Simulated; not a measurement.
# 1T-CoBrI monolayer in a perpendicular field

Wanted: the out-of-plane response of the 1T-CoBrI monolayer. A positive field points along +c.

Calculated with an electronic-structure code; plane-wave DFT, PBEsol-D3(BJ), built-in PAW.

## Step 1: Starting point

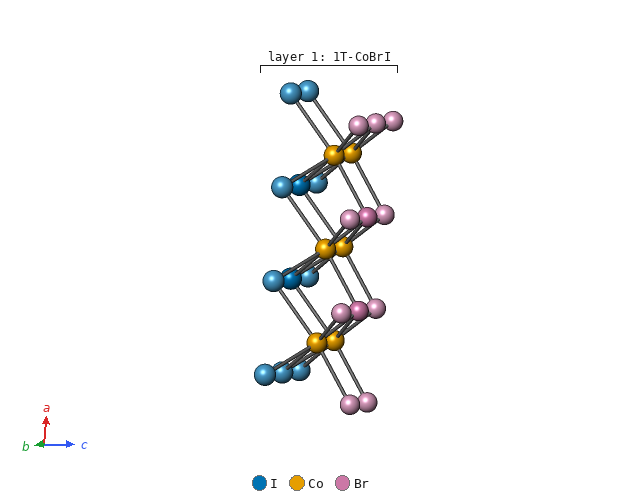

The starting structure, seen from the side, with the c axis across the page (iodine blue, cobalt orange, bromine pink). 2×1×1 cells are drawn. Some periodic images of atoms are drawn too.

The cell holds 3 atoms: 1 I, 1 Co and 1 Br. Its edges and angles: a = 3.680 Å, b = 3.680 Å, c = 36.363 Å, α = 90.0°, β = 90.0°, γ = 120.0°. Vacuum lies along c.

## Step 2: Relaxation

The starting cell is a guess, so the in-plane lattice and the atoms are relaxed first, with the slab cut off from its images along the normal.

input.yaml reads:

```yaml
crystal:
  lattice:
    - [3.680201, 0.0, 0.0]
    - [-1.8401005, 3.187147557, 0.0]
    - [0.0, 0.0, 36.3626390714]
  atoms:
    - { symbol: I, position: [0.6666666667, 0.3333333333, 0.4633877087] }
    - { symbol: Co, position: [0.0, 0.0, 0.5049295303], spin: 3.0 }
    - { symbol: Br, position: [0.3333333333, 0.6666666667, 0.5366122913] }
  periodic: [true, true, false]
magnetization:
  spin_polarized: true
kpoints:
  mp_grid: { grid: [12, 12, 1] }
hamiltonian:
  xc: pbesol
  dispersion: d3bj
scf:
  occupations: { method: fermi_dirac, width: 0.05 }
  convergence: { dr2_threshold: 1.0e-09 }
relax:
  f_tol: 0.004
  max_steps: 90
  cell: {}
output:
  write_potential: true
  write_density: true
  volumetric_format: npy
```

Started as:

```bash
$ dft run input.yaml --threads 4 --pin off --max-ram 6144MiB --backend cpu --events-out ev --progress --plain --runs-dir out
```

Numbers of over 12 decimals in the logs are rounded to 6 here.

Output:

```text
Warning: relax.cell: scf.convergence.dr2_threshold = 1e-9 eV is looser than the 1.87099573969e-10 eV advised for a relaxation that steers and ends on the stress (1e-10 eV for each atom of the cell: 3, times the square of relax.cell.stress_2d_tol = 0.05 N/m over 12.7 Å (the atoms' height at the walk's start and 5 Å past either face), 3.949e-2 GPa, over a crystal's default 0.05). What an SCF threshold leaves in a stress goes as its square root, and in the free energy as the threshold itself, and one threshold admits the most on a small cell: [figures from the program's tests cut] Set scf.convergence.dr2_threshold to 1.87099573969e-10 eV or tighter. [rest of the remark cut]
Engine: dft, aarch64-unknown-linux-gnu
Pseudopotentials: kind: paw
Pseudopotential: I, paw, valence charge 17, recommended cutoff 420 eV (normal), I.paw
Pseudopotential: Co, paw, valence charge 17, recommended cutoff 420 eV (normal), Co.paw
Pseudopotential: Br, paw, valence charge 7, recommended cutoff 420 eV (normal), Br.paw
Functional definition: PBEsol
  exchange = pbesol_x
  correlation = pbesol_c
Crystal: 3 atoms, lattice volume = 426.510 Å³
Basis set: ecut = 420 eV, 8305 PW (Γ), exchange–correlation on 50×50×500 points (8 copies of the dense FFT grid, shifted against one another)
Bands: 27, of which v1, the nominal top of the filled ones, is band 21 counted from 1 (20 counted from 0)
Symmetry: 6 space group operations
Space group: P3m1 (ITA 156), of the structure as read, at distance tolerance 7.5e-5 Å
Magnetic group: BNS 156.49 (UNI 1279), of the structure as read, at distance tolerance 7.5e-5 Å
k-points: 19 of 144 (time reversal used)
Non-local potential: I, projectors of the file, l = 0: 2, l = 1: 2, l = 2: 2, l = 3: 2
Non-local potential: Co, projectors of the file, l = 0: 3, l = 1: 2, l = 2: 3, l = 3: 1
Non-local potential: Br, projectors of the file, l = 0: 2, l = 1: 2, l = 2: 2
PAW form: soft (Blöchl's): semilocal exchange-correlation on the pseudo side does not see the compensation charge
PAW frozen core: I, regenerated for the run's functional, and the local potential with it (the file was generated under x = pbe(κ = 0.804, μ = 0.219515), c = pbe(β = 0.066725))
PAW frozen core: Co, regenerated for the run's functional, and the local potential with it (the file was generated under x = pbe(κ = 0.804, μ = 0.219515), c = pbe(β = 0.066725))
PAW frozen core: Br, regenerated for the run's functional, and the local potential with it (the file was generated under x = pbe(κ = 0.804, μ = 0.219515), c = pbe(β = 0.066725))
PAW one-centre angular grid: I, 590 points (default); XC on 64 Gauss nodes
PAW one-centre angular grid: Co, 590 points (default); XC on 64 Gauss nodes
PAW one-centre angular grid: Br, 110 points (default); XC on 64 Gauss nodes
Initial density: superposition of atomic densities (neutral atoms: chi_scale 0, normalization atom)
Starting moments: Σ|m| = 3 μB on 1 of 3 sites
Initial wavefunctions: pseudopotential atomic-orbital guess
Functional: x = pbesol(κ = 0.804, μ = 0.123457), c = pbesol(β = 0.046)
iter 1 solved again at ethr=8.65e-4 eV; its pass at ethr=3.10e-3 eV (dr2=3.55e-1 eV) is discarded
SCF iter   1: F=—  HF=-15261.030022 eV  |F-HF|=—  |Δ(HF+E_count)|=         —  Δρ=9.90e-3 (↑5.21e-3 ↓9.90e-3)  dr2=3.63e-1  dr2_m=1.53e-1  M=2.979 μB ∫|m|=2.989 μB  β_m=0.30  ethr=8.65e-4  ⟨swp⟩=1.9  Hψ=11102  notcnv=0
Mixer restart at iter 1: flushing history
preconditioner: auto → LDOS  [metal: Δε(μ)=0.041 eV  Ē_g=10.119 eV  σ=0.050 eV  W_gap=0.20  n_scr=20 (ndim 8)  ℏωp=8.6 eV  f_vac=0.813  D(μ)=5.52/eV (n_scr^D=16)]
spin=Collinear: LDOS preconditioning applied to the charge; magnetization (m = ρ↑ − ρ↓) channel mixes plain (no charge-response kernel on spin).
SCF iter   2: F=—  HF=-15261.569978 eV  |F-HF|=—  |Δ(HF+E_count)|=   5.40e-1  Δρ=6.98e-3 (↑5.83e-3 ↓6.98e-3)  dr2=9.35e-2  dr2_m=1.16e-1  M=2.938 μB ∫|m|=2.951 μB  β_m=0.52  ethr=8.65e-4  ⟨swp⟩=5.5  Hψ=2428  notcnv=0  defer=21
SCF iter   3: F=—  HF=-15262.366848 eV  |F-HF|=—  |Δ(HF+E_count)|=         —  Δρ=2.16e-2 (↑2.08e-2 ↓2.16e-2)  dr2=1.37e-1  dr2_m=1.71e0  M=1.829 μB ∫|m|=1.909 μB  β_m=0.52  ethr=2.28e-4  ⟨swp⟩=5.4  Hψ=2870  notcnv=0  defer=55
SCF iter   4: F=—  HF=-15262.608657 eV  |F-HF|=—  |Δ(HF+E_count)|=   2.42e-1  Δρ=2.26e-2 (↑2.26e-2 ↓2.16e-2)  dr2=6.67e-2  dr2_m=1.87e0  M=1.168 μB ∫|m|=1.316 μB  β_m=0.58  ethr=2.28e-4  ⟨swp⟩=4.7  Hψ=2341  notcnv=0  defer=53
SCF iter   5: F=-15262.546505 eV  HF=-15262.559289 eV  |F-HF|=1.28e-2  |Δ(HF+E_count)|=   4.94e-2  Δρ=5.33e-3 (↑5.33e-3 ↓4.77e-3)  dr2=1.75e-2  dr2_m=9.83e-2  M=1.002 μB ∫|m|=1.100 μB  β_m=0.75  ethr=1.63e-4  ⟨swp⟩=4.4  Hψ=2640  notcnv=0  defer=42
SCF iter   6: F=-15262.558199 eV  HF=-15262.561155 eV  |F-HF|=2.96e-3  |Δ(HF+E_count)|=   1.87e-3  Δρ=2.32e-3 (↑2.16e-3 ↓2.32e-3)  dr2=2.72e-3  dr2_m=1.91e-2  M=1.001 μB ∫|m|=1.077 μB  β_m=0.73  ethr=4.26e-5  ⟨swp⟩=3.9  Hψ=2511  notcnv=0  defer=42
SCF iter   7: F=-15262.559633 eV  HF=-15262.560120 eV  |F-HF|=4.87e-4  |Δ(HF+E_count)|=   1.03e-3  Δρ=4.02e-4 (↑4.02e-4 ↓3.17e-4)  dr2=5.61e-4  dr2_m=4.61e-4  M=1.001 μB ∫|m|=1.067 μB  β_m=0.68  ethr=6.62e-6  ⟨swp⟩=3.4  Hψ=2218  notcnv=0  defer=41
SCF iter   8: F=-15262.559977 eV  HF=-15262.559999 eV  |F-HF|=2.14e-5  |Δ(HF+E_count)|=   1.22e-4  Δρ=5.19e-4 (↑5.19e-4 ↓4.14e-4)  dr2=5.69e-5  dr2_m=8.15e-4  M=1.001 μB ∫|m|=1.063 μB  β_m=0.66  ethr=1.37e-6  ⟨swp⟩=2.9  Hψ=2251  notcnv=0  defer=40
SCF iter   9: F=-15262.560016 eV  HF=-15262.560011 eV  |F-HF|=5.20e-6  |Δ(HF+E_count)|=   1.24e-5  Δρ=2.66e-4 (↑2.66e-4 ↓2.33e-4)  dr2=1.04e-5  dr2_m=2.35e-4  M=1.001 μB ∫|m|=1.063 μB  β_m=0.79  ethr=1.39e-7  ⟨swp⟩=3.1  Hψ=1988  notcnv=0  defer=40
SCF iter  10: F=-15262.560021 eV  HF=-15262.560022 eV  |F-HF|=3.05e-7  |Δ(HF+E_count)|=   1.07e-5  Δρ=4.39e-5 (↑4.39e-5 ↓2.48e-5)  dr2=1.91e-6  dr2_m=4.30e-6  M=1.001 μB ∫|m|=1.064 μB  β_m=0.69  ethr=2.55e-8  ⟨swp⟩=3.3  Hψ=2302  notcnv=0  defer=40
SCF iter  11: F=-15262.560023 eV  HF=-15262.560022 eV  |F-HF|=5.53e-7  |Δ(HF+E_count)|=   7.05e-7  Δρ=6.77e-6 (↑3.85e-6 ↓6.77e-6)  dr2=1.00e-7  dr2_m=9.76e-8  M=1.001 μB ∫|m|=1.064 μB  β_m=0.85  ethr=4.67e-9  ⟨swp⟩=3.3  Hψ=2111  notcnv=0  defer=40
SCF iter  12: F=-15262.560023 eV  HF=-15262.560023 eV  |F-HF|=7.11e-8  |Δ(HF+E_count)|=   5.38e-7  Δρ=1.35e-6 (↑9.53e-7 ↓1.35e-6)  dr2=1.85e-8  dr2_m=3.66e-9  M=1.001 μB ∫|m|=1.064 μB  β_m=0.81  ethr=2.44e-10  ⟨swp⟩=2.7  Hψ=1628  notcnv=0  defer=40
[...]
SCF iter   1: F=—  HF=-15262.622274 eV  |F-HF|=—  |Δ(HF+E_count)|=         —  Δρ=1.66e-5 (↑1.54e-5 ↓1.66e-5)  dr2=1.01e-6  dr2_m=7.78e-9  M=1.000 μB ∫|m|=1.067 μB  β_m=0.65  ethr=9.62e-7  ⟨swp⟩=5.4  Hψ=13453  notcnv=0
eigensolver tolerance schedule: the retry pair's looser diagonalisation over-reported the residual by 389.09 of it (diagonalisation noise at 0.14 of the residual, at the tolerance the schedule requests for it); recorded, not acted on — ethr = c·dr2/N_el stays at c = 1.0e-1
preconditioner: auto → LDOS  [metal: Δε(μ)=0.059 eV  Ē_g=9.525 eV  σ=0.050 eV  W_gap=0.28  n_scr=18 (ndim 8)  ℏωp=8.7 eV  f_vac=0.813  D(μ)=2.71/eV (n_scr^D=12)]
spin=Collinear: LDOS preconditioning applied to the charge; magnetization (m = ρ↑ − ρ↓) channel mixes plain (no charge-response kernel on spin).
SCF iter   2: F=—  HF=-15262.622241 eV  |F-HF|=—  |Δ(HF+E_count)|=   3.30e-5  Δρ=9.65e-6 (↑9.65e-6 ↓9.20e-6)  dr2=7.72e-7  dr2_m=1.21e-9  M=1.000 μB ∫|m|=1.067 μB  β_m=0.61  ethr=2.47e-9  ⟨swp⟩=4.0  Hψ=2527  notcnv=0
SCF iter   3: F=—  HF=-15262.622241 eV  |F-HF|=—  |Δ(HF+E_count)|=   4.04e-7  Δρ=1.30e-6 (↑1.30e-6 ↓1.02e-6)  dr2=2.15e-8  dr2_m=2.96e-10  M=1.000 μB ∫|m|=1.067 μB  β_m=0.61  ethr=1.88e-9  ⟨swp⟩=2.9  Hψ=1678  notcnv=0
SCF iter   4: F=—  HF=-15262.622242 eV  |F-HF|=—  |Δ(HF+E_count)|=   9.28e-7  Δρ=5.99e-7 (↑5.99e-7 ↓5.21e-7)  dr2=2.29e-9  dr2_m=7.31e-11  M=1.000 μB ∫|m|=1.067 μB  β_m=0.64  ethr=5.24e-11  ⟨swp⟩=3.7  Hψ=2475  notcnv=0
SCF iter   5: F=—  HF=-15262.622242 eV  |F-HF|=—  |Δ(HF+E_count)|=   2.94e-7  Δρ=8.61e-7 (↑8.61e-7 ↓5.16e-7)  dr2=3.28e-9  dr2_m=1.58e-10  M=1.000 μB ∫|m|=1.067 μB  β_m=0.50  ethr=5.59e-12  ⟨swp⟩=3.3  Hψ=2232  notcnv=0
SCF iter   6: F=—  HF=-15262.622242 eV  |F-HF|=—  |Δ(HF+E_count)|=   4.17e-8  Δρ=3.34e-7 (↑3.34e-7 ↓1.21e-7)  dr2=4.62e-10  dr2_m=8.69e-11  M=1.000 μB ∫|m|=1.067 μB  β_m=0.44  ethr=5.59e-12  ⟨swp⟩=3.4  Hψ=2201  notcnv=0
iter 7 met the thresholds in force, and the SCF goes on: an eigenvalue changes by 1.77 meV, over its tolerance of 0.05 meV (output.eigenvalues, Limitations)
SCF iter   7: F=-15262.622242 eV  HF=-15262.622242 eV  |F-HF|=1.38e-8  |Δ(HF+E_count)|=   1.17e-8  Δρ=8.67e-8 (↑5.40e-8 ↓8.67e-8)  dr2=8.01e-11  dr2_m=1.30e-11  M=1.000 μB ∫|m|=1.067 μB  β_m=0.64  ethr=1.13e-12  ⟨swp⟩=14.4  Hψ=7894  notcnv=0
iter 8 met the thresholds in force, and the SCF goes on: an eigenvalue changes by 2.25 meV, over its tolerance of 0.05 meV (output.eigenvalues, Limitations)
SCF iter   8: F=-15262.622242 eV  HF=-15262.622242 eV  |F-HF|=8.80e-10  |Δ(HF+E_count)|=   1.30e-8  Δρ=5.75e-8 (↑5.75e-8 ↓5.02e-8)  dr2=5.83e-11  dr2_m=1.20e-13  M=1.000 μB ∫|m|=1.067 μB  β_m=1.00  ethr=1.00e-12  ⟨swp⟩=10.6  Hψ=6333  notcnv=0
Mixer restart at iter 8: flushing history
iter 9 met the thresholds in force, and the SCF goes on: an eigenvalue changes by 0.09 meV, over its tolerance of 0.05 meV (output.eigenvalues, Limitations)
SCF iter   9: F=-15262.622242 eV  HF=-15262.622242 eV  |F-HF|=4.73e-10  |Δ(HF+E_count)|=  9.39e-10  Δρ=9.38e-8 (↑9.38e-8 ↓8.95e-8)  dr2=4.00e-10  dr2_m=1.26e-13  M=1.000 μB ∫|m|=1.067 μB  β_m=1.00  ethr=1.00e-12  ⟨swp⟩=9.5  Hψ=6092  notcnv=0  κ⁻¹=1.0e0(r=1)
SCF iter  10: F=-15262.622242 eV  HF=-15262.622242 eV  |F-HF|=5.82e-11  |Δ(HF+E_count)|=  2.18e-11  Δρ=4.27e-8 (↑3.72e-8 ↓4.27e-8)  dr2=2.34e-11  dr2_m=4.37e-14  M=1.000 μB ∫|m|=1.067 μB  ethr=1.00e-12  ⟨swp⟩=7.2  Hψ=5380  notcnv=0
SCF 5 converged in 10 iterations: F = -15262.622242 eV  dr2 = 2.34e-11
relax step   5: F+E_penalty+E_count = -15262.62224206 eV  Δ(F+E_penalty+E_count) = +4.346e-4 eV  max|allowed force component| = 1.507e-3 eV/Å  Δτ_max = 0.0000 Å  P = -0.046 N/m  Ω = 417.149 Å³  fix = [c, alpha, beta]  reactions: c -0.000 N/m  stress off target by 4.59e-2 N/m on what of the cell is left free  SCF on the basis re-selected at this cell (its energy is not comparable with the rows above)  (10 SCF iters)
basis re-selected at this cell: Δ(F+E_penalty+E_count) = +4.346e-4 eV, ΔP = -0.001 N/m vs the last step (what re-selecting the basis moved, of the pressure what is left beyond the Pulay correction that the steps carried, after the strain that the cell walked since its last selection, with what the two solves' SCF thresholds leave and, on support functions, any second-order correction that the steps lacked; it is no m [...]
WARN: The output density's exchange-correlation potential varies sharply where the density is thin. Do not read a vacuum level from v_tot or v_xc, or from such a field of the output density. On a cell that repeats whose density bears no net charge and no dipole along the vacuum's axis use v_es (v_loc + v_h of the components); under efield.dipole_correction with no amplitude use v_es + v_field, which holds any externa [...]
SCF converged after 10 iterations
an eigenvalue changed by more than its tolerance at an iteration that met the thresholds in force, so the SCF went on 3 times, its first undamped step at iteration 8: the last check found none over its tolerance
Magnetization: 1.0002 μB (21.0001 up, 19.9999 down)
Absolute magnetization: 1.0671 μB (∫|ρ↑−ρ↓|, with the PAW one-centre terms)
Spin contamination: 0.0319 ħ² per cell (⟨S²⟩ above its minimum at these occupations)
Per-site moments (μB) at R_I (Å): [(0.010845, 1.051758), (0.875553, 1.022865), (0.039654, 1.022865)]
Free energy (F): -15262.622242 eV
Harris-Foulkes:  -15262.622242 eV  (|F-HF|=5.82e-11)
Internal energy: -15262.600544 eV  (E = F + TS)
E sigma→0 (E₀):  -15262.611393 eV
Entropy (-TS):   -0.021698 eV (-7.233 meV/atom)
Fermi energy:    -4.646210 eV
--- Per-component energies (eV) ---
  E_band       = -1302.345398
  E_kinetic    = 776.325555
  E_local      = -109158.792987  (includes V_loc(G=0)·N_el)
  E_nonlocal   = 447.159472
  E_hartree    = 53995.920153
  E_xc         = -544.982834
  E_vxc        = -434.949315  (∫ρ·V_xc dr)
  E_paw        = -8427.150139  (= ΣΔE_a)
  E_vpaw       = -923.928944  (= ΣTr[D̂ρ^β])
  E_aug_tail   = 0.000098  (compensation charges beyond the density's cutoff)
  E_ewald      = 47648.806298
  E_disp       = -0.578991  (pairwise vdW)
  E_core_change = 0.692832  (= ΣΔE_core)
  E_smearing   = -0.021698  (= −TS)
  E_closure    = 0.000000  (closes the sum)
  Σ components = -15262.622242   (vs F -15262.622242, Δ=0.00e0)
--- Forces (eV/Å), atoms counted from 1 ---
  atom   1  I     -0.00000000     0.00000000     0.00150668
  atom   2  Co     0.00000000    -0.00000000    -0.00032084
  atom   3  Br     0.00000000     0.00000000    -0.00118674
  max |Σ_I F_I| component: 8.96e-7 eV/Å
--- 2D stress c σ (N/m, compression-positive) ---
       -0.045881      -0.000000      -0.000000
       -0.000000      -0.045881      -0.000000
       -0.000000      -0.000000      -0.000000
  P = ½ c Tr σ = -0.0459 N/m
--- Band table (eV; the first three rows and the last of 38) ---
  k-point 0 ↑: bands = [... 17 lower, -6.2109, -6.2109, -5.8359, -3.9872, -3.9872, -1.3268, -0.4910, -0.1002, ... 2 higher]
  k-point 1 ↑: bands = [... 17 lower, -6.1647, -5.9409, -5.6764, -4.3309, -4.0729, -1.1148, -0.3022, 0.0660, ... 2 higher]
  k-point 2 ↑: bands = [... 17 lower, -6.1982, -5.7270, -5.5563, -4.8893, -4.2456, -0.6809, 0.0591, 0.3415, ... 2 higher]
  k-point 18 ↓: bands = [... 17 lower, -5.5203, -5.2126, -5.1147, -4.1080, -3.6745, -0.0485, 1.2233, 2.3092, ... 2 higher]
  the weakly bound empty levels are not read free of the cell's end (no_gap_told)
--- Relaxed structure (4 steps of the walk, 3 accepted, 1 SCFs on fresh bases) ---
  F+E_penalty+E_count = -15262.62224206 eV   max|allowed force component| = 1.507e-3 eV/Å   (the final SCF, on the basis selected at the relaxed cell)
  cell:  # Å, volume = 417.1491 Å³
    - [3.639591, -1.5028556953716737e-18, 0]
    - [-1.819796, 3.151979, 0]
    - [0, 0, 36.3626390714]
  atoms:
    - { symbol: I, position: [0.666667, 0.333333, 0.463098] }
    - { symbol: Co, position: [-2.3218438125126284e-18, 0, 0.502813] }
    - { symbol: Br, position: [0.333333, 0.666667, 0.539018] }
```

The job ended after 91 s (4 threads of Arm Neoverse V1, shared host; peak memory 0.96 GiB).

Step by step:

```csv
step,energy less that of the first step (eV),largest force component (eV/Å),volume (Å³)
1,0.0000,0.7745,426.51
2,-0.0488,0.3520,415.21
3,-0.0298,0.6365,408.29
4,-0.0627,0.0015,417.15
5*,-0.0622,0.0015,417.15
```

Relaxation steps marked * repeat the geometry before them on a plane-wave basis chosen anew for their cell, so energy and pressure can jump there. Relaxation step 3 was tried and not accepted.

Forces are held to the 6 operations that the run works with; a distortion that breaks them can't arise in this run.

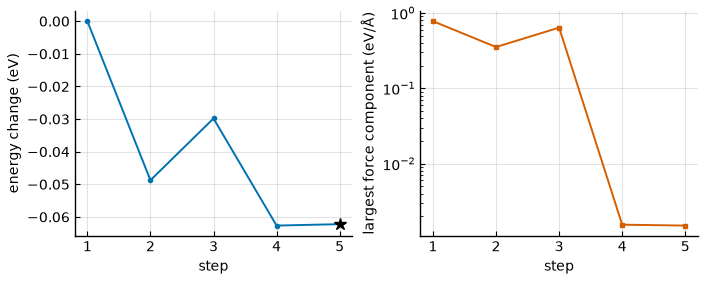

Energy and largest force along the relaxation. Stars mark steps on a basis chosen anew.

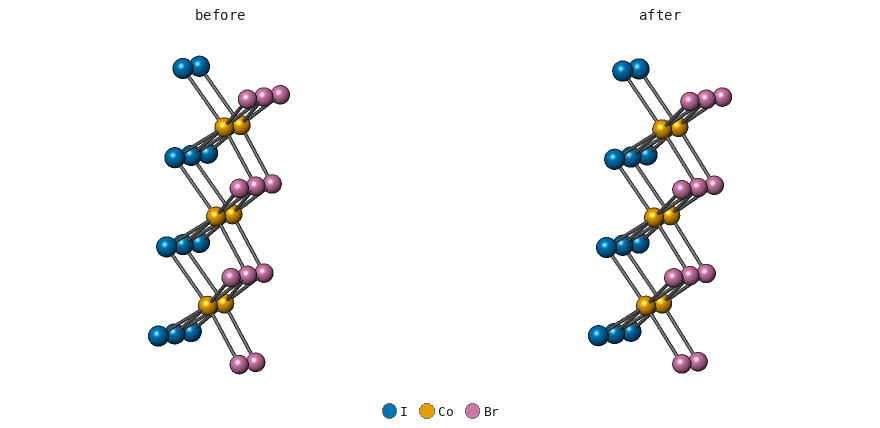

Before and after, at one scale.

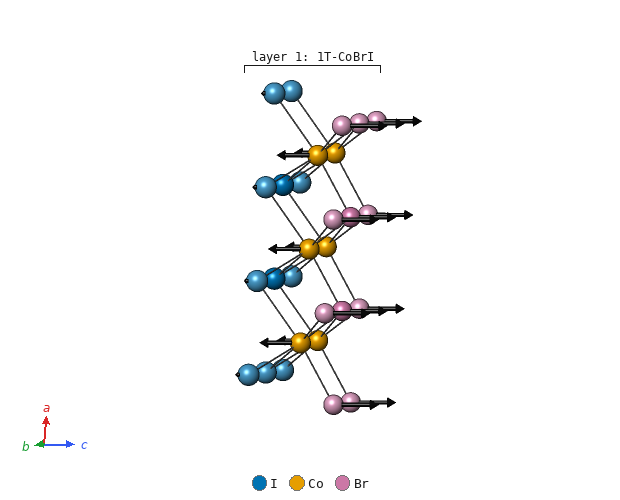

Displacements in the relaxation, exaggerated, measured against the changing cell; the longest in the cell stands for 0.09 Å. 2×1×1 cells are drawn. Some periodic images of atoms are drawn too.

```csv
cell as run,before,after,change
a (Å),3.680,3.640,-1.1 %
b (Å),3.680,3.640,-1.1 %
```

The atoms that moved most (Å, along periodic axes as changes of fractional coordinates times the final cell, across vacuum about the mean position):

```csv
atom,dx,dy,dz,length
Br3,0.000,0.000,0.087,0.087
Co2,0.000,0.000,-0.077,0.077
I1,0.000,0.000,-0.011,0.011
```

The relaxed structure:

```xyz
3
Lattice="3.6396 0.0000 0.0000 -1.8198 3.1520 0.0000 0.0000 0.0000 36.3626" Properties=species:S:1:pos:R:3
I     1.8198    1.0507   16.8395
Co    0.0000    0.0000   18.2836
Br    0.0000    2.1013   19.6001
```

Numbers from this step:

* energy at zero smearing: -15262.6114 eV
* total moment: 1.000 μB
* site moments: 0.01084, 0.8756, 0.03965 μB

Site moment by atom:

```csv
atom,site moment (μB)
I1,0.011
Co2,0.876
Br3,0.040
```

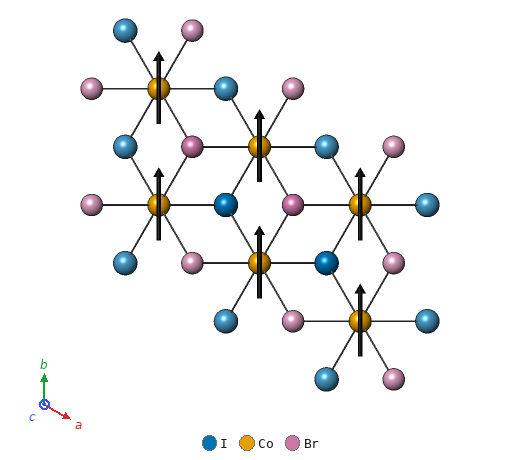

Site moment as arrows, the longest 0.876 μB. Up and down stand for the sign. Arrows give size and sign along the axis of quantisation, drawn up and down the page. 2×1×1 cells are drawn. Some periodic images of atoms are drawn too.

The lattice constant a goes from 3.680 to 3.640 Å.

(Part 1 of 3 ends here.)

[Logs are printed without paths, hosts, clocks, repeated set-up lines and the standing remarks that a program may print on its own settings, such as how far it seeks lower states.]

[Hosts, paths, dates, database ids (printed as entryN), source tags and the programs' standing remarks are cut or masked in the printed files.]

[Maps of the electrostatic potential energy from the program leave out the sawtooth potential of an applied field or a dipole correction, so their vacuum need not be flat; planar profiles and work functions include it.]
